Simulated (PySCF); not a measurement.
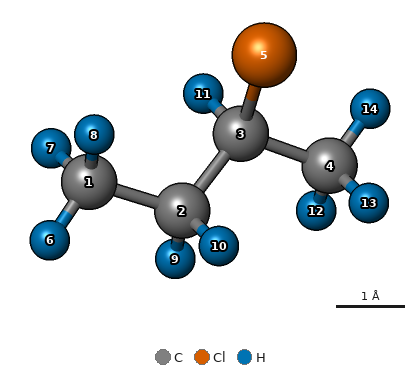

Fig. 1: The input geometry (ball-and-stick view, seen at a tilt; atoms are numbered from 1 in the order of the input). Bond lengths as drawn: C–C 1.51 to 1.52 Å, C–Cl 1.80 Å and C–H 1.09 to 1.10 Å.

**Run report: C₄H₉Cl, excited-state calculation**

C₄H₉Cl (Butane, 2-chloro-), computed with TDDFT wB97X-D/aug-cc-pVTZ, vertical, gas phase, core orbitals frozen in the response (PySCF 2.14.0).

The geometry comes from this level: PBE0-D3(BJ)/def2-TZVP.

Output
```
coarse grid: 11552 points
cycle   1  E = -618.0404663731  dE =  4.584e-01  |g| = 3.337e-01  |ddm| = 8.100e+00
cycle   2  E = -618.0554294422  dE = -1.496e-02  |g| = 2.833e-01  |ddm| = 1.992e+00
cycle   3  E = -618.0728177318  dE = -1.739e-02  |g| = 3.542e-02  |ddm| = 4.973e-01
cycle   4  E = -618.0731169657  dE = -2.992e-04  |g| = 1.851e-02  |ddm| = 1.282e-01
cycle   5  E = -618.0732048604  dE = -8.789e-05  |g| = 2.596e-03  |ddm| = 5.789e-02
cycle   6  E = -618.0732078421  dE = -2.982e-06  |g| = 1.048e-03  |ddm| = 1.243e-02
final grid: 104928 points
cycle   7  E = -618.0804219848  dE = -2.127e-04  |g| = 6.630e-03  |ddm| = 6.666e-01
cycle   8  E = -618.0804260591  dE = -4.074e-06  |g| = 5.230e-03  |ddm| = 5.465e-02
cycle   9  E = -618.0804323162  dE = -6.257e-06  |g| = 6.664e-04  |ddm| = 1.128e-02
cycle  10  E = -618.0804324157  dE = -9.949e-08  |g| = 3.666e-04  |ddm| = 4.248e-03
cycle  11  E = -618.0804324479  dE = -3.224e-08  |g| = 3.793e-05  |ddm| = 1.130e-03
cycle  12  E = -618.0804324485  dE = -5.909e-10  |g| = 1.300e-05  |ddm| = 3.803e-04
```

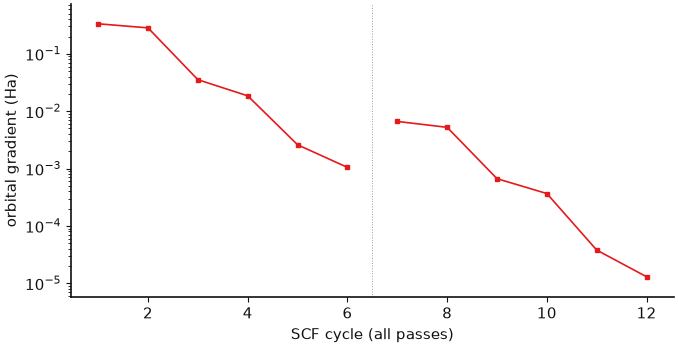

Fig. 2: Convergence of the self-consistent field: orbital gradient against the SCF cycle. The dotted line marks the change from a coarse to the final integration grid. The first 6 cycles use a coarse grid, the final grid takes over at cycle 7, and the field converges after 12 cycles in all.

```
converged SCF energy = -618.0804324485

Static polarisability (au): isotropic 65.638, principal 57.086 69.389 70.437

Singlet excitations
state   eV       nm        f      main configurations
  1   7.3744    168.1   0.00179   H->L+9 0.49, H->L+7 0.16, H->L+13 0.10
  2   7.4168    167.2   0.00205   H-1->L+9 0.48, H-1->L+7 0.17, H-1->L+13 0.10
  3   7.7435    160.1   0.02818   H->L 0.47, H->L+3 0.17
  4   7.7989    159.0   0.04069   H-1->L 0.48, H-1->L+3 0.19
  5   8.2554    150.2   0.05265   H->L+2 0.64, H->L+3 0.11
  6   8.2990    149.4   0.00228   H-1->L+2 0.66
  7   8.4415    146.9   0.00112   H->L+1 0.58, H->L+6 0.11
  8   8.4752    146.3   0.00577   H-1->L+1 0.49, H-1->L+6 0.11, H-1->L+3 0.08
  9   8.5134    145.6   0.01367   H->L+3 0.16, H->L 0.15, H-1->L+1 0.15
 10   8.5581    144.9   0.01078   H->L 0.18, H-1->L+3 0.17, H-1->L 0.16

Triplet excitations (Tamm-Dancoff, eV): 6.7553 6.7977 7.6701 7.7462
```

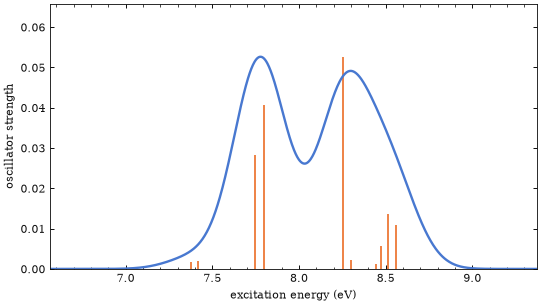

Fig. 3: Computed excitations as sticks (degenerate states added up, dark ones marked on the axis), with a Gaussian envelope of 0.35 eV full width at half maximum, scaled to the tallest. Of the 10 states the lowest lies at 7.37 eV (f = 0.002); the strongest line is at 8.26 eV, or 150 nm (f = 0.053).

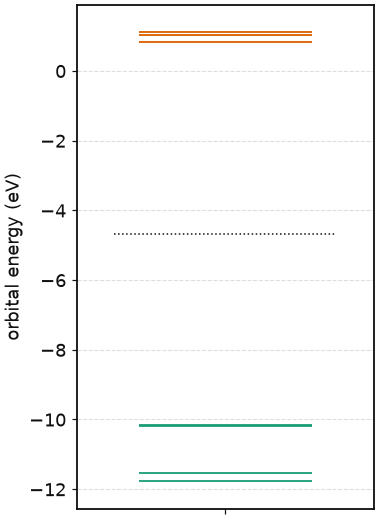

Fig. 4: Orbital energies near the frontier; the dotted line parts filled from empty levels, and levels within 0.02 eV of each other stand side by side. Highest filled −10.17 eV, lowest empty 0.83 eV, 11.00 eV apart.

This output came from the following input.

Input
```
{"job": {"kind": "uv", "xc": "wB97X-D", "basis": "aug-cc-pVTZ", "ip": true, "dynamic": false}, "charge": 0, "multiplicity": 1}
C      1.812970    -0.295039     0.650474
C      0.556797    -0.498595    -0.174318
C     -0.568243     0.464857     0.146486
C     -1.844552     0.155233    -0.599029
Cl    -0.063625     2.154626    -0.236408
H      2.574420    -1.032026     0.388226
H      1.602647    -0.397910     1.718647
H      2.232316     0.698844     0.486519
H      0.162761    -1.508155    -0.006055
H      0.783012    -0.426484    -1.242982
H     -0.750415     0.476818     1.223583
H     -2.189344    -0.848528    -0.334384
H     -1.677981     0.189202    -1.677443
H     -2.630723     0.867997    -0.349410
```

The first line tells a small driver script what to run in PySCF; the rest is the geometry in Å.

Launched with:
```bash
OMP_NUM_THREADS=2 python <driver script> task.json out
```

Key numbers

| quantity | value |
| --- | --- |
| outcome | converged |
| total energy | −618.080432 hartree |
| HOMO | −10.17 eV |
| LUMO | 0.83 eV |
| dipole moment | 2.20 D |
| mean polarisability | 65.64 a.u. |
| lowest singlet excitation | 7.37 eV |
| hardware | 2 CPU threads, shared host |
| wall time | 14 min (CPU time 30 min) |
| peak memory | 2.9 GiB |

Checks after the run noted: ip_vertical: SCF of the ion did not converge.

Hardware used: 2 threads of Intel Xeon at 2.5 GHz. The machine was shared with other jobs.
